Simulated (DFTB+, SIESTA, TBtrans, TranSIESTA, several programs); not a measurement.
# Transport through biphenyldithiolate between two C chains (relaxed at zero bias, lead layers held), part 6 of 6

A study of how the conductance of biphenyldithiolate between two C chains (relaxed at zero bias, lead layers held) changes with the level of theory. The current runs along the third cell vector; the first and last atoms are layers of the leads.

SIESTA 5.4.2, TranSIESTA 5.4.2, TBtrans 5.4.2, DFTB+ 25.1 with libNEGF and DFTB+ 25.1; PBE, numerical atomic orbitals (DZP), PseudoDojo norm-conserving files converted to PSML; other levels are named step by step (the session's first sound run).

So far, conductance (G₀): step 5 (T(E) at 0 V, case PBE, DZP) 0.00796; step 14 (DFTB+, DFTB with the mio-1-1 Slater-Koster , case DFTB, mio) 0.00403; step 19 (DFTB+, GFN1-xTB Hamiltonian of the periodic, case GFN1-xTB) 0.00203.

**21. Transmission at zero bias, case GFN2-xTB**

Level of this step: GFN2-xTB Hamiltonian of the periodic cell between leads' self-energies (DFTB+).

File run.py:

```python
import json, re
import numpy as np
from numpy.linalg import inv, eigh, eigvalsh

Ha = 27.211386
n_lead, slices = 6, [0, 6, 20, 32]      # atoms of a principal layer; first atom of each slice of the device
order = [0, 1, 2, 3, 4, 5, 6, 7, 8, 10, 9, 11, 12, 13, 14, 15, 16, 17, 18, 19, 20, 21, 22, 23, 24, 25, 26, 27, 28, 29, 30, 31, 32, 33, 34, 35, 36, 37]      # atoms of the device by height
energies = np.arange(-2.0125, 2.0125 + 1e-9, 0.025)
eta, temperature, mesh, align = 0.0001, 300, (1, 1), True


def read(path):
    """Blocks (atom, neighbour, cell, matrix) of hamreal1.dat or overreal.dat."""
    words = re.sub(r'#.*', '', open(path).read()).split()
    n = int(words[0])
    norb = [int(w) for w in words[3:1 + 3 * n:3]]
    blocks, i = [], 1 + 3 * n
    while i < len(words):
        a, b, cell = int(words[i]) - 1, int(words[i + 2]) - 1, [int(w) for w in words[i + 3:i + 6]]
        m = np.array(words[i + 6:i + 6 + norb[a] * norb[b]], float).reshape(norb[a], norb[b])
        blocks.append((a, b, cell, m))
        i += 6 + m.size
    return np.r_[0, np.cumsum(norb)], blocks


def matrix(data, k, R):
    """The block between cell 0 and cell R along the current, at wave vector k across it."""
    at, blocks = data
    M = np.zeros((at[-1], at[-1]), complex)
    for a, b, c, m in blocks:
        phase = np.exp(2j * np.pi * (k[0] * c[0] + k[1] * c[1]))
        if c[2] == R:
            M[at[a]:at[a + 1], at[b]:at[b + 1]] += m * phase
        if c[2] == -R and a != b:      # a pair of unlike atoms is listed once
            M[at[b]:at[b + 1], at[a]:at[a + 1]] += m.T * phase.conjugate()
    return M


def fermi_level(folder):
    return float(re.search(r'Fermi level:.*H +(\S+) eV', open(folder + '/detailed.out').read())[1])


def surface(a0, a1):
    es, e, a, b = a0.copy(), a0.copy(), a1[0].copy(), a1[1].copy()
    for _ in range(200):
        g = inv(e)
        ag, bg = a @ g, b @ g
        es, e = es - ag @ b, e - ag @ b - bg @ a
        a, b = -ag @ a, -bg @ b
        if abs(a).max() < 1e-11:
            break
    return inv(es)


files = {f: [read(f'{f}/{x}') for x in ('hamreal1.dat', 'overreal.dat')] for f in ('lead', 'device')}
fermi = fermi_level('device')
at = files['device'][0][0]
cut = [np.concatenate([np.arange(at[a], at[a + 1]) for a in order[i:j]]) for i, j in zip(slices, slices[1:] + [len(order)])]
points = [(i, j) for i in range(mesh[0]) for j in range(mesh[1]) if (i, j) <= (-i % mesh[0], -j % mesh[1])]
weights = [(1 if (i, j) == (-i % mesh[0], -j % mesh[1]) else 2) / (mesh[0] * mesh[1]) for i, j in points]
T, N, top, tail, dropped = np.zeros(len(energies)), np.zeros(len(energies)), np.zeros((3, len(energies))), 0.0, 0.0
for (i, j), w in zip(points, weights):
    k = (i / mesh[0], j / mesh[1])
    H, S = Ha * matrix(files['device'][0], k, 0), matrix(files['device'][1], k, 0)
    (H0, H1, H2), (S0, S1) = [Ha * matrix(files['lead'][0], k, R) for R in range(3)], [matrix(files['lead'][1], k, R) for R in range(2)]
    n = len(H0)
    shift = np.mean(np.diag(H)[:n] - np.diag(H0)).real if align else fermi - fermi_level('lead')
    H0, H1, zero = H0 + shift * S0, H1 + shift * S1, fermi_level('lead') + shift
    tail = max(tail, abs(H2).max())
    dropped = max([dropped] + [abs(H[np.ix_(a, b)]).max() for a, b in zip(cut, cut[2:])])
    for m, e in enumerate(energies):
        z = zero + e + 1j * eta
        a0, up, down = z * S0 - H0, z * S1 - H1, z * S1.conj().T - H1.conj().T
        sl, sr = down @ surface(a0, (down, up)) @ up, up @ surface(a0, (up, down)) @ down
        gl, gr = 1j * (sl - sl.conj().T), 1j * (sr - sr.conj().T)
        A = (zero + e) * S - H
        g = g1 = inv(A[np.ix_(cut[0], cut[0])] - sl)
        for a, b in zip(cut, cut[1:]):
            v = A[np.ix_(a, b)]
            g = inv(A[np.ix_(b, b)] - v.conj().T @ g @ v - (sr if b is cut[-1] else 0))
            g1 = -g1 @ v @ g
        x, u = eigh(gl)
        root = u * np.sqrt(x.clip(0))
        t = eigvalsh(root.conj().T @ g1 @ gr @ g1.conj().T @ root)[::-1].clip(0)
        bulk = inv(a0 - sl - sr)
        T[m] += w * t.sum()
        N[m] += w * np.trace(gl @ bulk @ gr @ bulk.conj().T).real
        top[:, m] += w * t[:3]

print(f'orbitals: device {at[-1]}, principal layer {n}; slices {len(cut)}; k points {len(points)}')
print(f'Fermi level of the device cell {fermi:.4f} eV; shift of the lead {shift:.4f} eV; zero of energy (Fermi level of the lead) {zero:.4f} eV')
print(f'largest element left out: past the next layer of the lead {tail:.1e} eV, between slices {dropped:.1e} eV')
print('  E-E_F (eV)   T (one spin)   channels   three largest eigenchannels')
for row in zip(energies, T, N, *top):
    print('%10.3f  %12.4e  %9.4f  %10.3e %10.3e %10.3e' % row)
kT = 8.617333e-5 * temperature
fine = np.linspace(energies[0], energies[-1], 6001)
y = np.exp(np.interp(fine, energies, np.log(T + 1e-30)))
f = 1 / (1 + np.exp(np.clip(fine / kT, -200, 200)))
G = np.trapezoid(y * f * (1 - f) / kT, fine)
seebeck = -np.trapezoid(y * f * (1 - f) / kT * fine, fine) / (G * temperature) * 1e6
print(f'conductance at {temperature} K: {G:.5g} G0 a cell; thermopower {seebeck:.4g} uV/K')
json.dump(dict(E=energies.tolist(), T=T.tolist(), N=N.tolist(), top=top.tolist(), G=G, seebeck=seebeck, tail=tail, dropped=dropped,
               shift=shift, orbitals=int(at[-1]), lead=n), open('result.json', 'w'))
```

File device/dftb_in.hsd:

```
Geometry = GenFormat {
  <<< "geo.gen"
}
Hamiltonian = xTB {
  Method = "GFN2-xTB"
  SccTolerance = 1e-06
  MaxSccIterations = 300
  Mixer = Broyden {
    MixingParameter = 0.1
  }
  Filling = Fermi {
    Temperature [K] = 300
  }
  KPointsAndWeights = SupercellFolding {
    1 0 0
    0 1 0
    0 0 2
    0.0 0.0 0.0
  }
  ReadInitialCharges = Yes
}
Options {
  ReadChargesAsText = Yes
  WriteRealHS = Yes
}
ParserOptions {
  ParserVersion = 14
}
```

The run is started by

```sh
(cd lead && OMP_NUM_THREADS=2 dftb+ > dump.out)
(cd device && OMP_NUM_THREADS=2 dftb+ > dump.out)
OMP_NUM_THREADS=1 python run.py
```

Log:

```text
orbitals: device 138, principal layer 24; slices 4; k points 1
Fermi level of the device cell -9.0413 eV; shift of the lead 0.7259 eV; zero of energy (Fermi level of the lead) -9.0608 eV
largest element left out: past the next layer of the lead 0.0e+00 eV, between slices 0.0e+00 eV
  E-E_F (eV)   T (one spin)   channels   three largest eigenchannels
    -2.013    2.6748e-01     1.9994   2.673e-01  1.969e-04  8.548e-24
    -1.988    2.5283e-01     1.9994   2.527e-01  1.735e-04  3.054e-17
    -1.963    2.3985e-01     1.9994   2.397e-01  1.529e-04  5.311e-26
    -1.938    2.2826e-01     1.9994   2.281e-01  1.349e-04  1.494e-17
    -1.913    2.1786e-01     1.9995   2.177e-01  1.191e-04  4.082e-17
[... further lines left out ...]
     1.912    1.2002e-01     1.9997   1.200e-01  2.392e-07  3.097e-18
     1.937    1.2077e-01     1.9997   1.208e-01  1.223e-06  1.302e-17
     1.962    1.1941e-01     1.9997   1.194e-01  1.012e-05  6.975e-18
     1.987    9.0566e-02     1.9997   9.012e-02  4.438e-04  1.495e-17
     2.012    3.8558e-01     1.9997   3.839e-01  1.649e-03  1.041e-16
conductance at 300 K: 0.0023433 G0 a cell; thermopower 3.49 uV/K
```

One spin. The transmission by energy, zero at the Fermi level:

```csv
energy (eV),transmission
-1.9875,0.253
-1.7625,0.171
-1.5125,0.108
-1.2625,0.0520
-1.0125,0.0212
-0.7625,0.00916
-0.5125,0.00471
-0.2625,0.00298
-0.0125,0.00235
0.2375,0.00231
0.5125,0.00303
0.7375,0.00491
0.9875,0.0123
1.2375,0.0653
1.4625,0.971
1.4875,0.948
1.7375,0.152
1.9875,0.0906
```

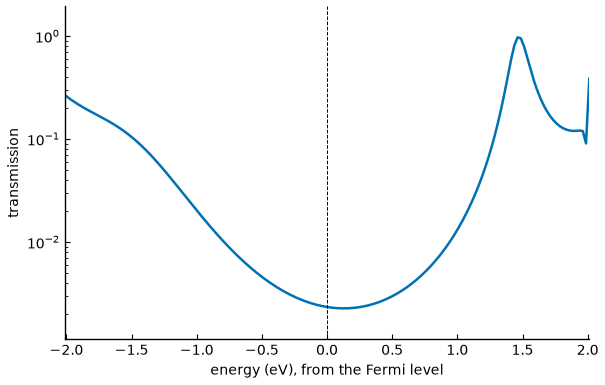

Transmission, plotted against energy.

The conductance is 0.00234 G0, 0.29 times that of the case PBE, DZP. At the Fermi level one eigenchannel carries it, with T = 0.0023. The thermopower is positive, since T(E) falls through the Fermi level.

**22. Levels compared**

This step: transmission of one junction over levels of basis, functional and code, with cost (several programs post-processed).

The levels are set side by side. They share one geometry, unless a row names other leads, so they differ by the settings that each row names.

Times from shared hosts; unsound rungs are left out. Ladder, by row:

```csv
level,program,"T at E_F, sum over listed spins",conductance (G0),r.m.s. of T(E) from the first row,"core-minutes, all zero-bias steps"
"PBE, DZP",TBtrans,0.007929,0.007957,0,2.89
"DFTB, mio",DFTB+,0.004003,0.004027,0.0623,-
GFN1-xTB,DFTB+,0.002022,0.002029,0.2069,-
GFN2-xTB,DFTB+,0.002334,0.002343,0.2445,-
```

1e-10 stands for smaller values and for energies where a level's lead has no channel. Transmission against energy, zero at the Fermi level:

| energy (eV) | PBE, DZP | DFTB, mio | GFN1-xTB | GFN2-xTB |
| --- | --- | --- | --- | --- |
| -2.000 | 0.814 | 0.638 | 0.646 | 0.260 |
| -1.500 | 0.294 | 0.259 | 0.128 | 0.105 |
| -1.000 | 0.0602 | 0.0714 | 0.0167 | 0.0203 |
| -0.500 | 0.0170 | 0.0125 | 0.00393 | 0.00458 |
| 0.000 | 0.00793 | 0.00400 | 0.00202 | 0.00233 |
| 0.500 | 0.00621 | 0.00272 | 0.00231 | 0.00297 |
| 1.000 | 0.00875 | 0.00410 | 0.00738 | 0.0132 |
| 1.500 | 0.0304 | 0.0189 | 0.423 | 0.868 |
| 2.000 | 0.960 | 0.966 | 0.0862 | 0.238 |

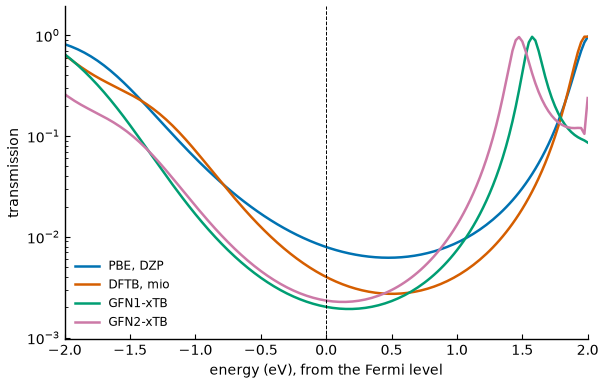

Transmission, plotted against energy.

**23. Outcome**

```
conductance, PBE, DZP                                                                : 0.00796 G₀
conductance, DFTB, mio                                                               : 0.00403 G₀
conductance, GFN1-xTB                                                                : 0.00203 G₀
conductance, GFN2-xTB                                                                : 0.00234 G₀
largest force component left on a free atom in the relaxation shown, at its settings : 0.0459 eV/Å
current at 0.5 V, PBE, DZP                                                           : 0.324 μA
current at 0.5 V, DFTB, mio                                                          : 0.171 μA
```

What this shows: GFN1-xTB (0.32 eV) and GFN2-xTB (0.73 eV) needed a shift of over 0.3 eV to line the lead's levels up with the cell's. The conductance is 0.00796 G0 by PBE, DZP and spans 0.00203 (GFN1-xTB) to 0.00796 G0 (PBE, DZP) over the 4 levels of the ladder counted here; side tests aren't counted. So the choice decides the result. In the case PBE, DZP the junction passes 0.40 % of what the lead's channels allow, which is tunnelling. At 0.5 V the self-consistent current is 1.0 times what the zero-bias transmission gives. Among rungs that give a conductance, no other level comes within 10 % of the conductance by PBE, DZP. The open region's charge is off by over 0.1 electron in 4 of the runs shown, so levels there can be shifted. Semilocal functionals misplace molecular levels, as a rule towards the Fermi level. The end rings of the molecule stand 52° apart in this geometry, which weakens the π coupling along it. The leads are evenly spaced chains of single atoms, an idealisation: real ones can dimerise or buckle, and some carry moments. The tight-binding rungs are rough beside density functional theory. Of the session's 25 records, 4 are not shown: repeated electrode runs and relaxations, cycles of the same form as earlier ones, some side tests of settings, or summaries that rest on unsound runs.

[Logs are printed without paths, hosts, clocks, repeated set-up lines and the standing remarks that a program may print on its own settings, such as how far it seeks lower states.]

[Hosts, paths, dates, database ids (printed as entryN), source tags and the programs' standing remarks are cut or masked in the printed files.]

[The hand estimate by Mott's formula is printed only where it lies within 25 % of the full integral.]
